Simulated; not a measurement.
**CH5NSSi: molecular dynamics**

Purpose: to follow the molecule's vibrations and see whether its bonds hold. The start is relaxed first. Runs: 242 steps of 0.5 fs at constant energy, with velocities drawn for 3000 K; 250 steps of 0.25 fs under a Langevin thermostat at 300 K. SMILES of the start: S[SiH]1CN1.

Program: an electronic-structure code. Level of theory: UKS PBE0/STO-3G. These are calculated values, not measurements.

### Step 1. The starting structure

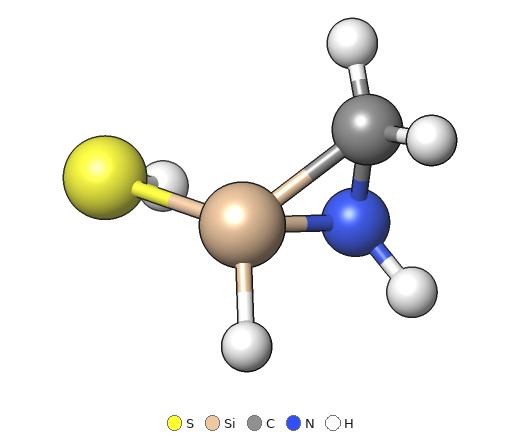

The starting structure, seen from a chosen angle (sulfur yellow, silicon light orange, carbon grey, nitrogen blue, hydrogen white).

As a file:

```xyz
9

S    -0.4849    0.7181   -2.1731
Si    0.5823    0.5516   -0.4060
C     0.3504   -1.0472    0.4594
N    -0.5028    0.0108    0.7022
H    -1.7184    0.5598   -1.6116
H     1.0578    1.8088    0.2480
H     0.0909   -1.8841   -0.1273
H     1.1308   -1.2506    1.2521
H    -0.4176    0.4864    1.6391
```

### Step 2. Relaxing the start

Input file input.yaml:

```yaml
crystal:
  periodic: [false, false, false]
  atoms:
    - { symbol: S, position_ang: [-0.4849, 0.7181, -2.1731] }
    - { symbol: Si, position_ang: [0.5823, 0.5516, -0.406] }
    - { symbol: C, position_ang: [0.3504, -1.0472, 0.4594] }
    - { symbol: "N", position_ang: [-0.5028, 0.0108, 0.7022] }
    - { symbol: H, position_ang: [-1.7184, 0.5598, -1.6116] }
    - { symbol: H, position_ang: [1.0578, 1.8088, 0.248] }
    - { symbol: H, position_ang: [0.0909, -1.8841, -0.1273] }
    - { symbol: H, position_ang: [1.1308, -1.2506, 1.2521] }
    - { symbol: H, position_ang: [-0.4176, 0.4864, 1.6391] }
magnetization:
  spin_polarized: true
basis:
  gaussian: { orbitals: STO-3G }
hamiltonian:
  xc: pbe0
relax:
  f_tol: 0.02
  max_steps: 40
```

The run is started by

```
dft run input.yaml --threads 1 --pin off --max-ram 2048MiB --backend cpu --events-out ev --progress --plain --runs-dir out
```

The program printed, shortened:

```text
Warning: RAYON_NUM_THREADS=1 ignored (pool sized by the plan → 1); use --threads N
[...]
Functional definition: PBE0
[...]
450 factors; integrals over basis functions are off by at most 1.2e-5 eV
[...]
mean field -21065.67272332 eV, -774.1491937562 hartree, gradient 5.0e-6 eV, S^2 0.000000; 0 other end points of the search recorded, 0 dependent functions left out
[...]
reference -21065.67273932 eV, -774.1491943442 hartree; 24, 24 occupied and 9, 9 virtual orbitals, 450 factors
relax step   1: F+E_penalty+E_count = -21065.67272332 eV  Δ(F+E_penalty+E_count) = +0.000e0 eV  max|allowed force component| = 7.588e0 eV/Å  Δτ_max = 0.0000 Å  (25 SCF iters, accepted)
[...]
relax step   5: F+E_penalty+E_count = -21067.24150075 eV  Δ(F+E_penalty+E_count) = +2.818e-2 eV  max|allowed force component| = 6.611e-1 eV/Å  Δτ_max = 0.1999 Å  (25 SCF iters, rejected (line search))
[...]
relax step   9: F+E_penalty+E_count = -21067.33512897 eV  Δ(F+E_penalty+E_count) = -3.042e-3 eV  max|allowed force component| = 2.221e-1 eV/Å  Δτ_max = 0.2000 Å  (26 SCF iters, accepted)
[...]
relax step  13: F+E_penalty+E_count = -21067.34388414 eV  Δ(F+E_penalty+E_count) = -5.589e-4 eV  max|allowed force component| = 1.433e-1 eV/Å  Δτ_max = 0.0828 Å  (25 SCF iters, accepted)
[...]
relax step  15: F+E_penalty+E_count = -21067.34507623 eV  Δ(F+E_penalty+E_count) = -1.575e-5 eV  max|allowed force component| = 3.164e-2 eV/Å  Δτ_max = 0.0223 Å  (28 SCF iters, accepted)
[...]
relax step  16: F+E_penalty+E_count = -21067.34530256 eV  Δ(F+E_penalty+E_count) = -2.263e-4 eV  max|allowed force component| = 1.811e-2 eV/Å  Δτ_max = 0.0089 Å  (21 SCF iters, accepted)
451 factors; integrals over basis functions are off by at most 1.2e-5 eV
[...]
mean field -21067.34530256 eV, -774.2106599096 hartree, gradient 1.2e-5 eV, S^2 0.000000; 1 other end points of the search recorded, 0 dependent functions left out
[...]
reference -21067.34531844 eV, -774.2106604930 hartree; 24, 24 occupied and 9, 9 virtual orbitals, 451 factors
Total energy: -21067.34531844 eV, -774.2106604930 hartree
Atom 0 at    -0.571529     1.125352    -2.162287 Å, force    -0.002251     0.000915     0.000294 eV/Å
Atom 1 at     0.328141     0.698253    -0.308800 Å, force     0.005409    -0.001522    -0.005722 eV/Å
Atom 2 at     0.394031    -0.953710     0.448342 Å, force     0.010457    -0.005678     0.003975 eV/Å
Atom 3 at    -0.721752    -0.009443     0.976027 Å, force    -0.018115    -0.001579     0.006502 eV/Å
Atom 4 at    -1.519144     0.169413    -2.013614 Å, force     0.001028     0.000060     0.001197 eV/Å
Atom 5 at     1.362912     1.643088     0.037806 Å, force     0.003113     0.003818    -0.000045 eV/Å
Atom 6 at    -0.016293    -1.836874    -0.054618 Å, force    -0.000573     0.000825    -0.003609 eV/Å
Atom 7 at     1.193656    -1.225083     1.147129 Å, force    -0.001756    -0.000631    -0.001634 eV/Å
Atom 8 at    -0.361523     0.342604     1.912816 Å, force     0.002686     0.003791    -0.000956 eV/Å
Dipole moment:     0.294757     0.065930     0.035545 e Å
```

It took 45 s on 1 thread of Arm Neoverse V2, shared host; peak memory 0.16 GiB.

Relaxation path:

```tsv
step	energy from step 1 (eV)	largest force component (eV/Å)
1	0.0000	7.5880
2	-1.2038	3.3656
3	-1.5037	0.8644
4	-1.5970	0.6969
5x	-1.5688	0.6611
6	-1.6475	0.3076
7	-1.6580	0.1071
8	-1.6594	0.5259
9	-1.6624	0.2221
10x	-1.5448	1.0045
11x	-1.6527	0.6150
12	-1.6706	0.0464
13	-1.6712	0.1433
14	-1.6723	0.0453
15	-1.6724	0.0316
16	-1.6726	0.0181
```

Step 1 is the start. 3 steps were tried and not accepted (5, 10, 11; marked x where the table lists them).

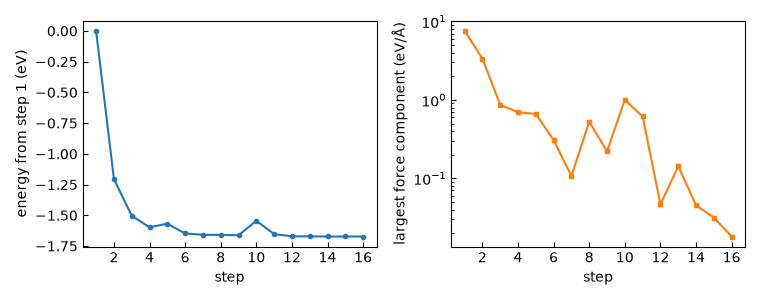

Energy and largest force along the relaxation.

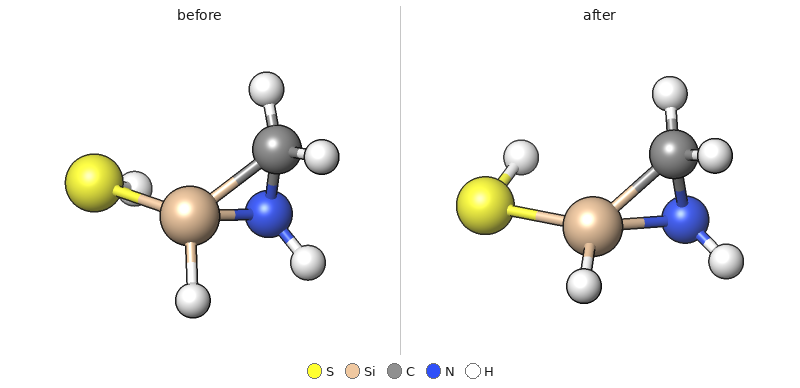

The structure before (left) and after (right), drawn at the same scale.

After: Bond lengths: S1–Si2 2.104 Å, Si2–C3 1.818 Å, Si2–N4 1.804 Å, C3–N4 1.554 Å, S1–H5 1.354 Å, Si2–H6 1.443 Å, C3–H7 1.096 Å, C3–H8 1.096 Å, N4–H9 1.064 Å. Angles (14 of 16 angles, heavy atoms first): S1–Si2–C3 124.5°, S1–Si2–N4 117.3°, C3–Si2–N4 50.8°, Si2–C3–N4 64.1°, Si2–N4–C3 65.1°, S1–Si2–H6 112.7°, C3–Si2–H6 117.9°, N4–Si2–H6 120.2°, Si2–S1–H5 93.4°, Si2–C3–H7 121.8°, Si2–C3–H8 121.1°, N4–C3–H7 112.1°, N4–C3–H8 117.2°, Si2–N4–H9 107.5°.

### Step 3. Run 1

242 steps of 0.5 fs at constant energy, with velocities drawn for 3000 K, from the relaxed start.

Input file input.yaml:

```yaml
crystal:
  periodic: [false, false, false]
  atoms:
    - { symbol: S, position_ang: [-0.571529, 1.125352, -2.162287] }
    - { symbol: Si, position_ang: [0.328141, 0.698253, -0.3088] }
    - { symbol: C, position_ang: [0.394031, -0.95371, 0.448342] }
    - { symbol: "N", position_ang: [-0.721752, -0.009443, 0.976027] }
    - { symbol: H, position_ang: [-1.519144, 0.169413, -2.013614] }
    - { symbol: H, position_ang: [1.362912, 1.643088, 0.037806] }
    - { symbol: H, position_ang: [-0.016293, -1.836874, -0.054618] }
    - { symbol: H, position_ang: [1.193656, -1.225083, 1.147129] }
    - { symbol: H, position_ang: [-0.361523, 0.342604, 1.912816] }
magnetization:
  spin_polarized: true
basis:
  gaussian: { orbitals: STO-3G }
hamiltonian:
  xc: pbe0
md:
  timestep: 0.5
  n_steps: 242
  ensemble: nve
  temperature: 3000.0
  initial_velocities: maxwell_boltzmann
  seed: 431582
```

The run is started by

```
dft run input.yaml --threads 1 --pin off --max-ram 2048MiB --backend cpu --events-out ev --progress --plain --runs-dir out
```

The program printed, shortened:

```text
Warning: RAYON_NUM_THREADS=1 ignored (pool sized by the plan → 1); use --threads N
[...]
[... 1 set-up line as earlier in the session ...]
[...]
447 factors; integrals over basis functions are off by at most 1.2e-5 eV
[...]
mean field -21067.34528251 eV, -774.2106591726 hartree, gradient 2.0e-5 eV, S^2 0.000000; 0 other end points of the search recorded, 0 dependent functions left out
[...]
reference -21067.34529817 eV, -774.2106597482 hartree; 24, 24 occupied and 9, 9 virtual orbitals, 447 factors
md step     0: t =     0.00 fs  T =  3000.0 K  F+E_penalty+E_count = -21067.34528251 eV  E_kin = 2.714460 eV  conserved = -21064.63082253 eV  (23 SCF iters)
[...]
md step    18: t =     9.00 fs  T =  1083.9 K  F+E_penalty+E_count = -21065.59829916 eV  E_kin = 0.980700 eV  conserved = -21064.61759921 eV  (28 SCF iters)
[...]
md step    36: t =    18.00 fs  T =  1504.5 K  F+E_penalty+E_count = -21065.97873863 eV  E_kin = 1.361294 eV  conserved = -21064.61744507 eV  (28 SCF iters)
[...]
md step    54: t =    27.00 fs  T =  1436.4 K  F+E_penalty+E_count = -21065.91925502 eV  E_kin = 1.299642 eV  conserved = -21064.61961325 eV  (28 SCF iters)
[...]
md step    70: t =    35.00 fs  T =  2064.8 K  F+E_penalty+E_count = -21066.49133091 eV  E_kin = 1.868306 eV  conserved = -21064.62302452 eV  (28 SCF iters)
md step    71: t =    35.50 fs  T =  1923.5 K  F+E_penalty+E_count = -21066.36039210 eV  E_kin = 1.740429 eV  conserved = -21064.61996340 eV  (25 SCF iters)
```

### Step 4. More of the same log: dynamics from the start

The log, continued, shortened:

```text
md step    72: t =    36.00 fs  T =  1784.1 K  F+E_penalty+E_count = -21066.23092219 eV  E_kin = 1.614323 eV  conserved = -21064.61659951 eV  (28 SCF iters)
[...]
md step    95: t =    47.50 fs  T =  1102.9 K  F+E_penalty+E_count = -21065.61400174 eV  E_kin = 0.997952 eV  conserved = -21064.61604963 eV  (28 SCF iters)
[...]
md step   118: t =    59.00 fs  T =  1871.0 K  F+E_penalty+E_count = -21066.31203810 eV  E_kin = 1.692928 eV  conserved = -21064.61911058 eV  (27 SCF iters)
[...]
md step   141: t =    70.50 fs  T =  1447.9 K  F+E_penalty+E_count = -21065.92842199 eV  E_kin = 1.310067 eV  conserved = -21064.61835519 eV  (29 SCF iters)
[...]
md step   164: t =    82.00 fs  T =  1603.0 K  F+E_penalty+E_count = -21066.06918028 eV  E_kin = 1.450449 eV  conserved = -21064.61873174 eV  (29 SCF iters)
md step   165: t =    82.50 fs  T =  1545.8 K  F+E_penalty+E_count = -21066.01608523 eV  E_kin = 1.398706 eV  conserved = -21064.61737891 eV  (28 SCF iters)
md step   166: t =    83.00 fs  T =  1542.0 K  F+E_penalty+E_count = -21066.01218596 eV  E_kin = 1.395248 eV  conserved = -21064.61693779 eV  (29 SCF iters)
```

### Step 5. The log goes on: dynamics from the start

Output, continued, shortened:

```text
md step   167: t =    83.50 fs  T =  1599.0 K  F+E_penalty+E_count = -21066.06476878 eV  E_kin = 1.446769 eV  conserved = -21064.61799982 eV  (28 SCF iters)
[...]
md step   186: t =    93.00 fs  T =  1605.1 K  F+E_penalty+E_count = -21066.07218676 eV  E_kin = 1.452290 eV  conserved = -21064.61989687 eV  (28 SCF iters)
[...]
md step   205: t =   102.50 fs  T =  1927.7 K  F+E_penalty+E_count = -21066.36871871 eV  E_kin = 1.744229 eV  conserved = -21064.62448935 eV  (28 SCF iters)
[...]
md step   224: t =   112.00 fs  T =  1470.5 K  F+E_penalty+E_count = -21065.95284073 eV  E_kin = 1.330541 eV  conserved = -21064.62230008 eV  (28 SCF iters)
[...]
md step   241: t =   120.50 fs  T =  1834.3 K  F+E_penalty+E_count = -21066.28157936 eV  E_kin = 1.659722 eV  conserved = -21064.62185692 eV  (28 SCF iters)
[...]
Total energy: -21066.22443002 eV, -774.1694686033 hartree
Atom 0 at    -0.558731     1.094145    -2.175331 Å, force    -2.777192    -0.460185     0.755937 eV/Å
Atom 1 at     0.219800     0.821033    -0.224350 Å, force     0.432435    -1.299858    -1.121393 eV/Å
Atom 2 at     0.642673    -0.864669     0.458225 Å, force    -0.516063     0.698302    -0.732367 eV/Å
Atom 3 at    -0.749742    -0.316192     0.801361 Å, force     0.094084     0.588791     2.620391 eV/Å
Atom 4 at    -1.955927     0.753872    -1.856331 Å, force     2.904320     0.593507    -0.478888 eV/Å
Atom 5 at     1.387836     1.710875     0.005014 Å, force    -1.016071    -0.196736     0.329041 eV/Å
Atom 6 at     0.649697    -1.952803     0.168912 Å, force     0.400948     1.370559    -0.003815 eV/Å
Atom 7 at     1.382792    -0.494130     1.172562 Å, force     0.490621    -1.519923     0.775912 eV/Å
Atom 8 at    -0.767024    -0.151480     1.910655 Å, force    -0.013081     0.225542    -2.144818 eV/Å
Dipole moment:     0.094716     0.278419     0.250988 e Å
```

It took 9 min on 1 thread of Arm Neoverse V2, shared host; peak memory 0.12 GiB.

### Step 6. The trajectory

The trajectory, every 10 steps (energies from step 0):

```tsv
time (fs)	T (K)	potential energy change (meV/atom)	total energy change (meV/atom)
0.0	3000	0.0	0.00
5.0	1917	109.7	0.80
10.0	1451	156.5	0.77
15.0	1748	126.7	0.85
20.0	1749	126.8	1.08
25.0	1560	146.4	1.54
30.0	1547	147.2	1.04
35.0	2065	94.9	0.87
40.0	2021	99.0	0.57
45.0	1440	158.0	1.16
50.0	1705	130.7	0.44
55.0	1870	114.9	1.30
60.0	1776	124.3	1.27
65.0	1239	178.5	1.48
70.0	1631	138.4	0.78
75.0	1451	156.9	1.15
80.0	1828	118.7	0.80
85.0	1863	115.0	0.70
90.0	1775	124.4	1.22
95.0	1553	146.6	1.14
100.0	1316	170.9	1.67
105.0	1861	115.7	1.18
110.0	1340	168.5	1.64
115.0	1801	121.3	0.72
120.0	1860	115.6	1.03
121.0	1770	124.5	0.90
```

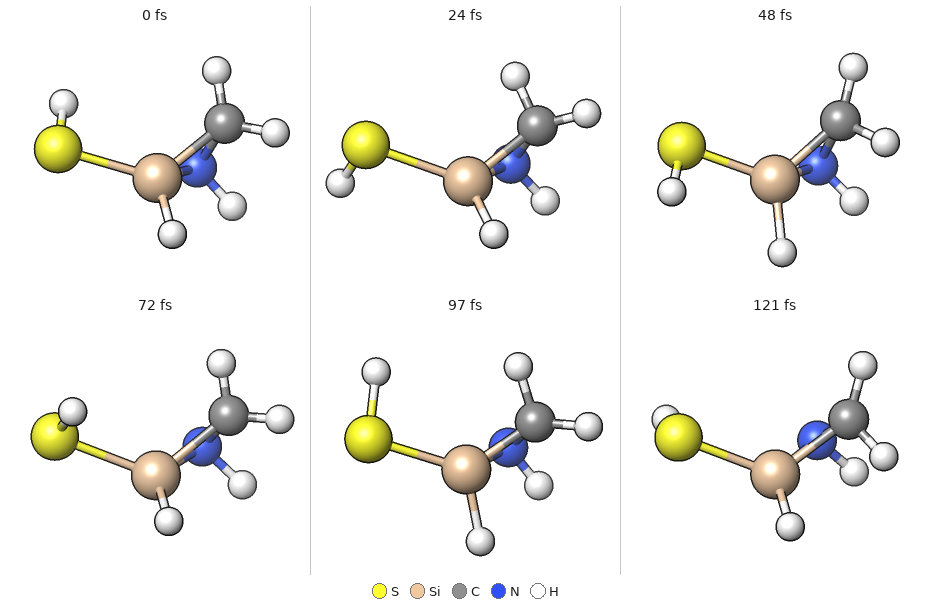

Six frames of the run, seen from a chosen angle. Sticks join atoms within a bonding distance in each frame.

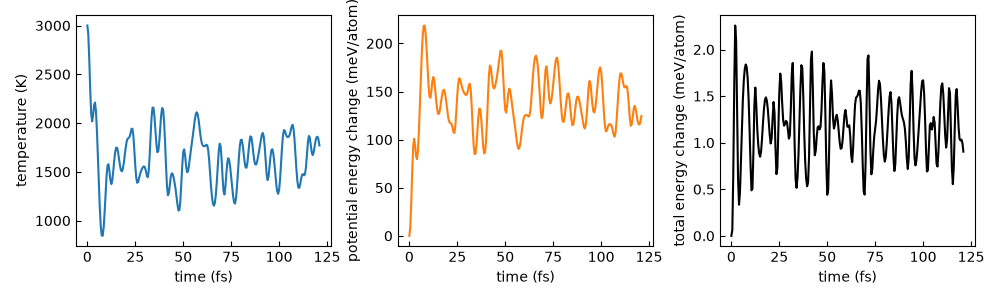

Time series of the run, each on its own scale.

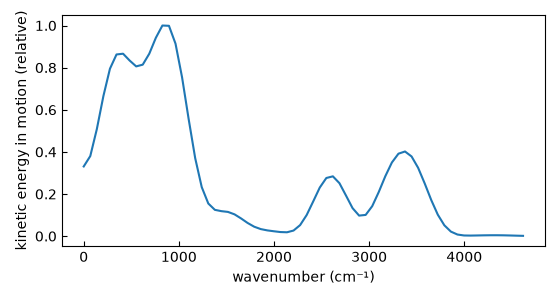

Power spectrum of the mass-weighted velocities; a run of 121 fs resolves no finer than about 550 cm⁻¹.

Maxima of the velocity power spectrum (cm⁻¹, relative height; resolution about 550 cm⁻¹): 410 (87), 830 (100), 2620 (28), 3380 (40).

### Step 7. Positions and forces

Extended XYZ, with forces in eV/Å:

```xyz
9
time_fs=15.0 T=1748 dE=1.1407
S    -0.599    1.095   -2.265    3.580   -0.604    1.586
Si    0.362    0.744   -0.217   -3.326   -1.846   -2.877
C     0.409   -0.991    0.397    0.870    1.196    2.437
N    -0.747   -0.067    1.020    1.151    0.190    0.422
H    -1.720    1.329   -1.682   -2.492    0.494    1.035
H     1.514    1.395    0.200    1.311    1.168    0.298
H     0.102   -2.022    0.036    0.461    1.546    0.334
H     1.298   -0.917    1.131   -1.393   -1.568   -1.216
H    -0.434    0.222    2.059   -0.162   -0.577   -2.019
9
time_fs=30.0 T=1547 dE=1.3245
S    -0.583    1.054   -2.198   -1.341    2.709    0.545
Si    0.293    0.744   -0.282    0.181   -0.271    0.456
C     0.465   -0.914    0.501   -0.520   -1.647   -3.967
N    -0.685   -0.125    0.982   -1.835    0.508   -0.846
H    -1.216    2.411   -1.954    1.653   -3.272   -0.195
H     1.233    1.744    0.070    0.342    0.660    0.526
H     0.014   -1.504   -0.328    0.064   -0.584    0.473
H     1.055   -1.674    1.011    0.856    0.968    1.002
H    -0.444    0.233    1.904    0.599    0.928    2.007
9
time_fs=45.5 T=1387 dE=1.4699
S    -0.575    1.029   -2.118   -0.161    1.827   -1.956
Si    0.248    0.746   -0.300   -0.252    0.448    1.569
C     0.465   -0.969    0.297    3.328    3.401    4.731
N    -0.737   -0.061    0.985    2.086   -1.153    0.586
H     0.069    2.264   -2.091   -0.848   -0.854   -0.655
H     0.707    2.055    0.277    0.623   -1.353   -0.636
H     0.263   -1.980    0.021   -0.564   -0.814   -1.087
H     1.444   -0.919    1.011   -2.838   -0.959   -1.785
H    -0.118    0.315    1.829   -1.374   -0.545   -0.767
9
time_fs=60.5 T=1764 dE=1.1286
S    -0.600    1.066   -2.160   -4.293   -1.089    1.801
Si    0.204    0.760   -0.242    3.128    2.274   -0.133
C     0.536   -0.869    0.394   -3.876   -1.711   -3.208
N    -0.680   -0.162    0.960   -1.222    0.369    0.334
H     0.436    1.413   -2.775    3.810    1.114   -1.602
H     1.503    1.496    0.132   -1.973   -0.101   -0.457
H     0.076   -1.645   -0.319    1.589    0.331    1.742
H     1.366   -1.094    0.970    2.133   -1.043    1.601
H    -0.633    0.174    1.962    0.704   -0.145   -0.079
9
time_fs=75.5 T=1349 dE=1.5048
S    -0.642    1.119   -2.227    3.515   -2.317    0.914
Si    0.255    0.844   -0.210    0.072   -2.696   -0.619
C     0.554   -0.971    0.454    1.745    1.656    2.259
N    -0.738   -0.258    0.968    0.865    0.548   -1.522
H     0.521    0.321   -2.719   -2.649    1.806    0.645
H     1.419    1.778   -0.095   -0.996   -0.522    0.682
H     0.404   -1.889   -0.070   -0.764   -0.860   -1.286
H     1.279   -1.299    1.363   -1.574    1.605   -2.578
H    -0.354   -0.010    1.903   -0.214    0.780    1.505
9
time_fs=91.0 T=1884 dE=1.0193
S    -0.603    1.125   -2.187    0.489   -1.635    0.139
Si    0.274    0.764   -0.233   -2.033    0.189   -2.472
C     0.543   -0.861    0.429    0.190   -2.331   -0.999
N    -0.712   -0.212    0.919   -1.299    0.080    2.057
H    -0.474   -0.204   -2.702   -0.028    1.887    1.084
H     0.484    1.837    0.626    1.210    1.575    0.224
H     0.412   -1.841   -0.113   -0.433    1.314   -0.052
H     1.435   -1.002    0.962    1.651   -0.114    2.207
H    -0.587    0.192    1.958    0.252   -0.964   -2.188
9
time_fs=106.0 T=1918 dE=0.9897
S    -0.544    1.115   -2.117    1.738    3.798   -2.911
Si    0.196    0.763   -0.303    1.330   -0.555    3.108
C     0.690   -0.843    0.463   -2.135   -0.122   -0.161
N    -0.775   -0.247    0.863    0.845   -1.106   -2.599
H    -1.278    0.118   -2.047   -3.078   -3.937   -0.165
H     0.772    1.996    0.092    0.462    0.479    0.636
H     0.471   -1.629   -0.312    0.590    0.024    1.328
H     1.266   -1.174    1.379   -0.077    0.593   -1.541
H    -0.524    0.279    1.704    0.326    0.828    2.306
9
time_fs=121.0 T=1770 dE=1.1209
S    -0.559    1.094   -2.175   -2.777   -0.460    0.756
Si    0.220    0.821   -0.224    0.432   -1.300   -1.121
C     0.643   -0.865    0.458   -0.516    0.698   -0.732
N    -0.750   -0.316    0.801    0.094    0.589    2.620
H    -1.956    0.754   -1.856    2.904    0.594   -0.479
H     1.388    1.711    0.005   -1.016   -0.197    0.329
H     0.650   -1.953    0.169    0.401    1.371   -0.004
H     1.383   -0.494    1.173    0.491   -1.520    0.776
H    -0.767   -0.151    1.911   -0.013    0.226   -2.145
```

On run 1: The temperature starts at 3000 K and averages 1618 K in the second half, where it ranges from 1153 to 1982 K; a mean near half the start is what vibrations about a minimum give, since they share energy equally between motion and strain. The total energy strays from its start by at most 2.26 meV/atom, 1.4 % of the mean kinetic energy, so a step of 0.5 fs is short enough over this time. The bonding pattern survives the run.

### Step 8. Run 2

250 steps of 0.25 fs under a Langevin thermostat at 300 K, from the relaxed start.

input.yaml: that of step 3 with these lines changed.

```diff
@@ -19,7 +19,8 @@
 md:
-  timestep: 0.5
-  n_steps: 242
-  ensemble: nve
-  temperature: 3000.0
+  timestep: 0.25
+  n_steps: 250
+  ensemble: nvt_langevin
+  temperature: 300.0
   initial_velocities: maxwell_boltzmann
-  seed: 431582
+  seed: 622914
+  friction: 0.001
```

The run is started by

```
dft run input.yaml --threads 1 --pin off --max-ram 2048MiB --backend cpu --events-out ev --progress --plain --runs-dir out
```

The program printed, shortened:

```text
Warning: RAYON_NUM_THREADS=1 ignored (pool sized by the plan → 1); use --threads N
[...]
[... 1 set-up line as earlier in the session ...]
[...]
447 factors; integrals over basis functions are off by at most 1.2e-5 eV
[...]
mean field -21067.34528251 eV, -774.2106591726 hartree, gradient 2.0e-5 eV, S^2 0.000000; 0 other end points of the search recorded, 0 dependent functions left out
[...]
reference -21067.34529817 eV, -774.2106597482 hartree; 24, 24 occupied and 9, 9 virtual orbitals, 447 factors
md step     0: t =     0.00 fs  T =   266.7 K  F+E_penalty+E_count = -21067.34528251 eV  E_kin = 0.310224 eV  (23 SCF iters)
[...]
md step    30: t =     7.50 fs  T =    61.8 K  F+E_penalty+E_count = -21067.11687107 eV  E_kin = 0.071925 eV  (20 SCF iters)
[...]
md step    60: t =    15.00 fs  T =   179.1 K  F+E_penalty+E_count = -21067.24801387 eV  E_kin = 0.208401 eV  (22 SCF iters)
[...]
md step    90: t =    22.50 fs  T =   131.9 K  F+E_penalty+E_count = -21067.19675815 eV  E_kin = 0.153402 eV  (22 SCF iters)
[...]
md step   120: t =    30.00 fs  T =   107.3 K  F+E_penalty+E_count = -21067.17787060 eV  E_kin = 0.124798 eV  (22 SCF iters)
md step   121: t =    30.25 fs  T =   103.6 K  F+E_penalty+E_count = -21067.17445376 eV  E_kin = 0.120573 eV  (23 SCF iters)
md step   122: t =    30.50 fs  T =    97.6 K  F+E_penalty+E_count = -21067.16950824 eV  E_kin = 0.113591 eV  (23 SCF iters)
```

[end of part 1 of 2]
